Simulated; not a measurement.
# BaMn$_{2}$Sb$_{2}$: geometry relaxation (part 1 of 2)

The run: geometry relaxation of BaMn$_{2}$Sb$_{2}$ (I4/mmm, 5 atoms in the cell). Method and program: DFT PBE, scalar-relativistic, plane waves, PAW, spin-polarised.

Figures and captions count atoms from 1; the log counts them from 0 in places.

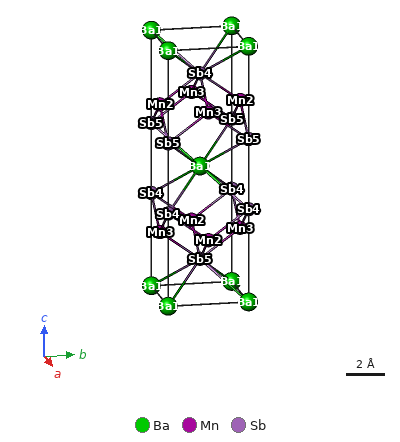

*The input geometry (ball-and-stick view of the cell 2 times as large as that of the calculation, set on its symmetry axes, seen slightly off an axis; atoms are numbered from 1 in the order of the input).*

**Input**
```yaml
crystal:
  lattice:
    - [-2.2048748259, 2.2048748259, 7.100413533]
    - [2.2048748259, -2.2048748259, 7.100413533]
    - [2.2048748259, 2.2048748259, -7.100413533]
  atoms:
    - { symbol: Ba, position: [0.0, 0.0, 0.0] }
    - { symbol: Mn, position: [0.75, 0.25, 0.5], spin: 4.07 }
    - { symbol: Mn, position: [0.25, 0.75, 0.5], spin: -4.07 }
    - { symbol: Sb, position: [0.3628441605, 0.3628441605, 0.0] }
    - { symbol: Sb, position: [0.6371558395, 0.6371558395, 0.0] }
basis:
  ecutwfc: 420
  ecutrho_ratio: 4
kpoints:
  mp_grid: { grid: [12, 12, 12] }
hamiltonian:
  xc: pbe
scf:
  occupations: { method: gaussian, width: 0.05 }
output:
  forces: true
  stress: true
  eigenvalues: true
  populations: true
magnetization:
  spin_polarized: true
relax:
  f_tol: 0.01
  max_steps: 40
  cell: { stress_tol: 0.1, fix: [volume] }
```

Machine: 4 threads of Intel Xeon (Granite Rapids), 64 GiB of memory available, shared host.

Launch command:
```bash
dft run input.yaml --threads 4 --pin off --max-ram 10240MiB --backend cpu --events-out ev --progress --plain --runs-dir out
```

**The program's output**
```
basis.fft_grid_basis auto: the FFT boxes are laid along the combinations [[1, 0, 1], [0, 1, 1], [0, 0, 1]] of the cell's own vectors, 4.410, 4.410 and 7.755 Å long. The dense box has 30×30×54 points. Along the cell's own vectors, as sized, it would have 54×54×54, 3.24 times as many. Of the 8 symmetry operations that the crystal satisfies within crystal.symmetry.tolerance (time reversal apart; of a slab, those that keep its plane) the dense box along the cell's own vectors carries 8, and the one as laid loses 6 of those. basis.fft_grid_basis: typed keeps the cell's own vectors: state it where this run's energies or levels are differenced outside the engine with another run's, or held beside a run that keeps those vectors.
Engine: dft, x86_64-unknown-linux-gnu
Pseudopotentials: kind: paw
Pseudopotential: Ba, paw, valence charge 10, recommended cutoff 420 eV (normal), Ba.paw
Pseudopotential: Mn, paw, valence charge 15, recommended cutoff 420 eV (normal), Mn.paw
Pseudopotential: Sb, paw, valence charge 15, recommended cutoff 420 eV (normal), Sb.paw
Functional definition: PBE
  parameter kappa = 0.804
  parameter beta = 0.06672455060314922
  exchange = pbe_x(kappa = kappa, mu = beta*pi^2/3)
  correlation = pbe_c(beta = beta)
Crystal: 5 atoms, lattice volume = 138.074 Å³
Basis set: ecut = 420 eV, 2735 PW (Γ), FFT grids on a1+a3, a2+a3, a3, exchange–correlation on 60×60×108 points (8 copies of the dense FFT grid, shifted against one another)
Bands: 47, of which v1, the nominal top of the filled ones, is band 35 counted from 1 (34 counted from 0)
Symmetry: 8 space group operations
Space group: I-4m2 (ITA 119), of the structure as read, at distance tolerance 5.2e-5 Å
Magnetic group: BNS 139.538 (UNI 1198), of the structure as read, at distance tolerance 5.2e-5 Å
k-points: 163 of 1728 (time reversal used)
Non-local potential: Ba, projectors of the file, l = 0: 3, l = 1: 2, l = 2: 2, l = 3: 2
Non-local potential: Mn, projectors of the file, l = 0: 3, l = 1: 2, l = 2: 3, l = 3: 1
Non-local potential: Sb, projectors of the file, l = 0: 2, l = 1: 2, l = 2: 2, l = 3: 2
PAW form: soft (Blöchl's): semilocal exchange-correlation on the pseudo side does not see the compensation charge
PAW one-centre angular grid: Ba, 194 points (default); XC on 64 Gauss nodes
PAW one-centre angular grid: Mn, 590 points (default); XC on 64 Gauss nodes
PAW one-centre angular grid: Sb, 590 points (default); XC on 64 Gauss nodes
Initial density: superposition of atomic densities (chi_scale 0.1, normalization cell, long waves kept (reshape's long-wave potential 0.03 eV rms))
Starting moments: Σ|m| = 8.14 μB on 2 of 5 sites
Starting magnetic order: antiferromagnet; an inversion exchanges its spin sublattices: spin-degenerate at every k-point
Initial wavefunctions: pseudopotential atomic-orbital guess
Functional: x = pbe(κ = 0.804, μ = 0.2195149727645171), c = pbe(β = 0.06672455060314922)
SCF iter   1: F=—  HF=-26717.886919 eV  |F-HF|=—  |Δ(HF+E_count)|=         —  Δρ=1.95e-2 (↑1.95e-2 ↓1.95e-2)  dr2=2.95e0  dr2_m=7.03e-2  M=-0.000 μB ∫|m|=8.423 μB  β_m=0.30  ethr=3.10e-3  ⟨swp⟩=9.5  Hψ=75474  notcnv=0  defer=180
Mixer restart at iter 1: flushing history
preconditioner: auto → Kerker (q_TF=auto, 2.436 Å⁻¹)  [metal: Δε(μ)=0.011 eV  Ē_g=7.904 eV  σ=0.050 eV  W_gap=0.12  n_scr=32 (ndim 8)  ℏωp=17.9 eV  f_vac=0.000  D(μ)=1.13/eV (n_scr^D=2)]
spin=Collinear: Kerker preconditioning applied to the charge; magnetization (m = ρ↑ − ρ↓) channel mixes plain (no charge-response kernel on spin).
SCF iter   2: F=—  HF=-26718.041090 eV  |F-HF|=—  |Δ(HF+E_count)|=   1.54e-1  Δρ=1.23e-2 (↑1.23e-2 ↓1.23e-2)  dr2=1.53e0  dr2_m=1.52e-2  M=0.000 μB ∫|m|=8.406 μB  β_m=0.55  ethr=3.10e-3  ⟨swp⟩=2.2  Hψ=19986  notcnv=0  defer=1952
SCF iter   3: F=—  HF=-26718.235573 eV  |F-HF|=—  |Δ(HF+E_count)|=   1.94e-1  Δρ=4.85e-3 (↑4.85e-3 ↓4.85e-3)  dr2=1.77e-1  dr2_m=2.79e-3  M=0.000 μB ∫|m|=8.377 μB  β_m=0.62  ethr=2.19e-3  ⟨swp⟩=4.0  Hψ=27833  notcnv=0  defer=1954
SCF iter   4: F=—  HF=-26718.264601 eV  |F-HF|=—  |Δ(HF+E_count)|=         —  Δρ=3.74e-3 (↑3.74e-3 ↓3.74e-3)  dr2=2.58e-2  dr2_m=1.20e-2  M=0.000 μB ∫|m|=8.317 μB  β_m=0.62  ethr=2.52e-4  ⟨swp⟩=3.1  Hψ=29582  notcnv=0  defer=1953
Mixer restart at iter 4: flushing history
SCF iter   5: F=—  HF=-26718.260507 eV  |F-HF|=—  |Δ(HF+E_count)|=   4.09e-3  Δρ=1.26e-3 (↑1.26e-3 ↓1.26e-3)  dr2=1.39e-2  dr2_m=5.72e-4  M=0.000 μB ∫|m|=8.327 μB  β_m=0.71  ethr=3.69e-5  ⟨swp⟩=2.0  Hψ=28035  notcnv=0  defer=1953
SCF iter   6: F=—  HF=-26718.260696 eV  |F-HF|=—  |Δ(HF+E_count)|=   1.89e-4  Δρ=1.34e-3 (↑1.34e-3 ↓1.34e-3)  dr2=6.35e-3  dr2_m=3.36e-4  M=-0.000 μB ∫|m|=8.333 μB  β_m=0.66  ethr=1.99e-5  ⟨swp⟩=2.0  Hψ=20927  notcnv=0  defer=1953
SCF iter   7: F=—  HF=-26718.260949 eV  |F-HF|=—  |Δ(HF+E_count)|=   2.52e-4  Δρ=4.54e-4 (↑4.54e-4 ↓4.54e-4)  dr2=7.87e-4  dr2_m=1.53e-4  M=-0.000 μB ∫|m|=8.344 μB  β_m=0.83  ethr=9.07e-6  ⟨swp⟩=2.2  Hψ=28055  notcnv=0  defer=1953
SCF iter   8: F=—  HF=-26718.261234 eV  |F-HF|=—  |Δ(HF+E_count)|=   2.85e-4  Δρ=1.87e-4 (↑1.87e-4 ↓1.87e-4)  dr2=1.57e-4  dr2_m=8.19e-6  M=0.000 μB ∫|m|=8.349 μB  β_m=0.92  ethr=1.12e-6  ⟨swp⟩=2.0  Hψ=24059  notcnv=0  defer=1953
SCF iter   9: F=—  HF=-26718.261275 eV  |F-HF|=—  |Δ(HF+E_count)|=   4.18e-5  Δρ=4.54e-5 (↑4.54e-5 ↓4.53e-5)  dr2=1.48e-5  dr2_m=3.06e-7  M=-0.000 μB ∫|m|=8.348 μB  β_m=0.96  ethr=2.24e-7  ⟨swp⟩=2.0  Hψ=22045  notcnv=0  defer=1953
SCF iter  10: F=—  HF=-26718.261280 eV  |F-HF|=—  |Δ(HF+E_count)|=   4.84e-6  Δρ=1.19e-5 (↑1.19e-5 ↓1.19e-5)  dr2=1.44e-6  dr2_m=9.77e-9  M=0.000 μB ∫|m|=8.347 μB  β_m=0.98  ethr=2.11e-8  ⟨swp⟩=2.4  Hψ=25083  notcnv=0  defer=1953
SCF iter  11: F=—  HF=-26718.261280 eV  |F-HF|=—  |Δ(HF+E_count)|=   1.67e-7  Δρ=1.32e-5 (↑1.32e-5 ↓1.24e-5)  dr2=7.48e-7  dr2_m=2.48e-8  M=-0.000 μB ∫|m|=8.347 μB  β_m=0.84  ethr=2.06e-9  ⟨swp⟩=2.0  Hψ=25804  notcnv=0  defer=1953
SCF iter  12: F=—  HF=-26718.261280 eV  |F-HF|=—  |Δ(HF+E_count)|=   7.45e-8  Δρ=6.34e-6 (↑6.07e-6 ↓6.34e-6)  dr2=1.73e-7  dr2_m=5.94e-9  M=0.000 μB ∫|m|=8.347 μB  β_m=0.73  ethr=1.07e-9  ⟨swp⟩=2.0  Hψ=26150  notcnv=0  defer=1953
SCF iter  13: F=—  HF=-26718.261280 eV  |F-HF|=—  |Δ(HF+E_count)|=   1.87e-8  Δρ=1.75e-6 (↑1.75e-6 ↓1.35e-6)  dr2=1.37e-8  dr2_m=2.62e-10  M=0.000 μB ∫|m|=8.347 μB  β_m=0.86  ethr=2.47e-10  ⟨swp⟩=2.0  Hψ=23135  notcnv=0  defer=1953
SCF iter  14: F=-26718.261280 eV  HF=-26718.261280 eV  |F-HF|=9.97e-10  |Δ(HF+E_count)|=   1.06e-9  Δρ=5.42e-7 (↑5.42e-7 ↓3.36e-7)  dr2=1.59e-9  dr2_m=2.77e-11  M=-0.000 μB ∫|m|=8.347 μB  ethr=1.96e-11  ⟨swp⟩=12.1  Hψ=77710  notcnv=0
SCF 1 converged in 14 iterations: F = -26718.261280 eV  dr2 = 1.59e-9
  greatest PAW one-centre occupation: 1.002 electrons in one spin orbital (limit 2), on the Mn atom at site 2 (counted from 0), in its partial waves of l = 1
relax step   1: F+E_penalty+E_count = -26718.26128037 eV  Δ(F+E_penalty+E_count) = +0.000e0 eV  max|allowed force component| = 7.190e-2 eV/Å  Δτ_max = 0.0000 Å  P = -0.818 GPa  Ω = 138.074 Å³  fix = [volume]  reactions: volume -0.818 GPa  (14 SCF iters, dr2 threshold 1.00e-7 eV, accepted)
Initial density: handed on by an earlier stage of this run
Starting moments: Σ|m| = 8.14 μB on 2 of 5 sites; this step starts from the density that it was given
Initial wavefunctions: those handed on with the density
iter 1 solved again at ethr=1.27e-6 eV; its pass at ethr=3.10e-3 eV (dr2=8.89e-4 eV) is discarded
SCF iter   1: F=—  HF=-26718.261673 eV  |F-HF|=—  |Δ(HF+E_count)|=         —  Δρ=7.70e-4 (↑7.70e-4 ↓7.70e-4)  dr2=9.85e-4  dr2_m=5.08e-4  M=0.000 μB ∫|m|=8.321 μB  β_m=0.65  ethr=1.27e-6  ⟨swp⟩=3.0  Hψ=76628  notcnv=0
preconditioner: auto → Resta (q_TF=auto, 2.436 Å⁻¹)  ε∞=5.9  [insulator: Δε(μ)=0.215 eV  Ē_g=8.039 eV  σ=0.050 eV  W_gap=1.00  n_scr=32 (ndim 8)  ℏωp=17.9 eV  f_vac=0.001  D(μ)=0.00/eV (n_scr^D=0)  ε∞_Penn≈5.9]
spin=Collinear: Resta preconditioning applied to the charge; magnetization (m = ρ↑ − ρ↓) channel mixes plain (no charge-response kernel on spin).
SCF iter   2: F=—  HF=-26718.261282 eV  |F-HF|=—  |Δ(HF+E_count)|=   3.91e-4  Δρ=2.81e-4 (↑2.81e-4 ↓2.81e-4)  dr2=2.58e-4  dr2_m=3.16e-5  M=-0.000 μB ∫|m|=8.319 μB  β_m=0.51  ethr=1.27e-6  ⟨swp⟩=2.0  Hψ=27727  notcnv=0
SCF iter   3: F=—  HF=-26718.261488 eV  |F-HF|=—  |Δ(HF+E_count)|=   2.05e-4  Δρ=2.51e-4 (↑2.51e-4 ↓2.51e-4)  dr2=8.64e-5  dr2_m=6.81e-5  M=0.000 μB ∫|m|=8.313 μB  β_m=0.74  ethr=3.68e-7  ⟨swp⟩=2.0  Hψ=26706  notcnv=0
SCF iter   4: F=—  HF=-26718.261616 eV  |F-HF|=—  |Δ(HF+E_count)|=   1.28e-4  Δρ=1.12e-4 (↑1.12e-4 ↓1.12e-4)  dr2=5.41e-5  dr2_m=1.21e-5  M=-0.000 μB ∫|m|=8.309 μB  β_m=0.87  ethr=1.23e-7  ⟨swp⟩=2.0  Hψ=18876  notcnv=0
SCF iter   5: F=—  HF=-26718.261650 eV  |F-HF|=—  |Δ(HF+E_count)|=   3.44e-5  Δρ=3.87e-5 (↑3.87e-5 ↓3.87e-5)  dr2=2.92e-6  dr2_m=6.56e-7  M=-0.000 μB ∫|m|=8.304 μB  β_m=0.82  ethr=7.73e-8  ⟨swp⟩=2.1  Hψ=25644  notcnv=0
SCF iter   6: F=—  HF=-26718.261650 eV  |F-HF|=—  |Δ(HF+E_count)|=   3.89e-7  Δρ=1.74e-5 (↑1.73e-5 ↓1.74e-5)  dr2=1.54e-6  dr2_m=1.16e-8  M=0.000 μB ∫|m|=8.304 μB  β_m=0.91  ethr=4.18e-9  ⟨swp⟩=2.0  Hψ=26425  notcnv=0
SCF iter   7: F=—  HF=-26718.261651 eV  |F-HF|=—  |Δ(HF+E_count)|=   1.12e-6  Δρ=1.17e-6 (↑1.17e-6 ↓1.16e-6)  dr2=8.44e-9  dr2_m=3.43e-11  M=-0.000 μB ∫|m|=8.305 μB  β_m=0.95  ethr=2.20e-9  ⟨swp⟩=2.0  Hψ=26172  notcnv=0
SCF iter   8: F=-26718.261651 eV  HF=-26718.261651 eV  |F-HF|=1.33e-9  |Δ(HF+E_count)|=   5.10e-9  Δρ=5.87e-7 (↑5.87e-7 ↓5.49e-7)  dr2=2.27e-9  dr2_m=2.80e-11  M=-0.000 μB ∫|m|=8.305 μB  ethr=1.21e-11  ⟨swp⟩=3.1  Hψ=51418  notcnv=0
SCF 2 converged in 8 iterations: F = -26718.261651 eV  dr2 = 2.27e-9
relax step   2: F+E_penalty+E_count = -26718.26165085 eV  Δ(F+E_penalty+E_count) = -3.705e-4 eV  max|allowed force component| = 6.042e-2 eV/Å  Δτ_max = 0.0187 Å  P = -0.649 GPa  Ω = 138.074 Å³  energy of the carried Pulay correction = +8.785e-18 eV  fix = [volume]  reactions: volume -0.649 GPa  (8 SCF iters, dr2 threshold 3.23e-7 eV, accepted)
iter 1 solved again at ethr=1.80e-7 eV; its pass at ethr=3.10e-3 eV (dr2=1.26e-4 eV) is discarded
SCF iter   1: F=—  HF=-26718.262139 eV  |F-HF|=—  |Δ(HF+E_count)|=         —  Δρ=3.23e-4 (↑3.23e-4 ↓3.23e-4)  dr2=1.39e-4  dr2_m=9.19e-5  M=0.000 μB ∫|m|=8.316 μB  β_m=0.65  ethr=1.80e-7  ⟨swp⟩=3.0  Hψ=66338  notcnv=0
preconditioner: auto → Resta (q_TF=auto, 2.436 Å⁻¹)  ε∞=6.0  [insulator: Δε(μ)=0.213 eV  Ē_g=8.031 eV  σ=0.050 eV  W_gap=1.00  n_scr=32 (ndim 8)  ℏωp=17.9 eV  f_vac=0.001  D(μ)=0.00/eV (n_scr^D=0)  ε∞_Penn≈6.0]
spin=Collinear: Resta preconditioning applied to the charge; magnetization (m = ρ↑ − ρ↓) channel mixes plain (no charge-response kernel on spin).
SCF iter   2: F=—  HF=-26718.262088 eV  |F-HF|=—  |Δ(HF+E_count)|=   5.02e-5  Δρ=1.22e-4 (↑1.22e-4 ↓1.22e-4)  dr2=4.83e-5  dr2_m=7.03e-6  M=-0.000 μB ∫|m|=8.317 μB  β_m=0.53  ethr=1.80e-7  ⟨swp⟩=2.0  Hψ=25102  notcnv=0
SCF iter   3: F=—  HF=-26718.262130 eV  |F-HF|=—  |Δ(HF+E_count)|=   4.21e-5  Δρ=1.10e-4 (↑1.10e-4 ↓1.10e-4)  dr2=1.79e-5  dr2_m=1.31e-5  M=0.000 μB ∫|m|=8.319 μB  β_m=0.76  ethr=6.91e-8  ⟨swp⟩=2.0  Hψ=26092  notcnv=0
SCF iter   4: F=—  HF=-26718.262159 eV  |F-HF|=—  |Δ(HF+E_count)|=   2.89e-5  Δρ=3.85e-5 (↑3.85e-5 ↓3.85e-5)  dr2=8.89e-6  dr2_m=1.12e-6  M=-0.000 μB ∫|m|=8.322 μB  β_m=0.88  ethr=2.55e-8  ⟨swp⟩=2.0  Hψ=22764  notcnv=0
SCF iter   5: F=—  HF=-26718.262162 eV  |F-HF|=—  |Δ(HF+E_count)|=   2.61e-6  Δρ=1.44e-5 (↑1.44e-5 ↓1.44e-5)  dr2=5.66e-7  dr2_m=4.91e-8  M=-0.000 μB ∫|m|=8.323 μB  β_m=0.85  ethr=1.27e-8  ⟨swp⟩=2.0  Hψ=25876  notcnv=0
SCF iter   6: F=—  HF=-26718.262162 eV  |F-HF|=—  |Δ(HF+E_count)|=   3.92e-7  Δρ=6.84e-6 (↑6.84e-6 ↓6.84e-6)  dr2=2.56e-7  dr2_m=1.70e-9  M=0.000 μB ∫|m|=8.323 μB  β_m=0.92  ethr=8.09e-10  ⟨swp⟩=2.0  Hψ=24224  notcnv=0
SCF iter   7: F=—  HF=-26718.262163 eV  |F-HF|=—  |Δ(HF+E_count)|=   1.77e-7  Δρ=4.18e-7 (↑4.18e-7 ↓4.15e-7)  dr2=1.01e-9  dr2_m=3.75e-11  M=-0.000 μB ∫|m|=8.323 μB  β_m=0.96  ethr=3.66e-10  ⟨swp⟩=2.1  Hψ=26492  notcnv=0
SCF iter   8: F=-26718.262163 eV  HF=-26718.262163 eV  |F-HF|=8.37e-11  |Δ(HF+E_count)|=  6.84e-10  Δρ=1.50e-7 (↑1.44e-7 ↓1.50e-7)  dr2=2.01e-10  dr2_m=1.57e-12  M=-0.000 μB ∫|m|=8.323 μB  ethr=1.44e-12  ⟨swp⟩=2.1  Hψ=45483  notcnv=0
SCF 3 converged in 8 iterations: F = -26718.262163 eV  dr2 = 2.01e-10
relax step   3: F+E_penalty+E_count = -26718.26216250 eV  Δ(F+E_penalty+E_count) = -5.117e-4 eV  max|allowed force component| = 1.824e-3 eV/Å  Δτ_max = 0.0081 Å  P = -0.720 GPa  Ω = 138.074 Å³  energy of the carried Pulay correction = +1.757e-17 eV  fix = [volume]  reactions: volume -0.720 GPa  (8 SCF iters, dr2 threshold 2.28e-7 eV, accepted)
iter 1 solved again at ethr=5.89e-9 eV; its pass at ethr=3.10e-3 eV (dr2=4.12e-6 eV) is discarded
```

The PBE fixed-volume relaxation behind this (5 atoms in its input) took 2.7 min (wall time) on 4 threads of Intel Xeon 6975P-C (Granite Rapids). The machine was shared, and the program was a development build.
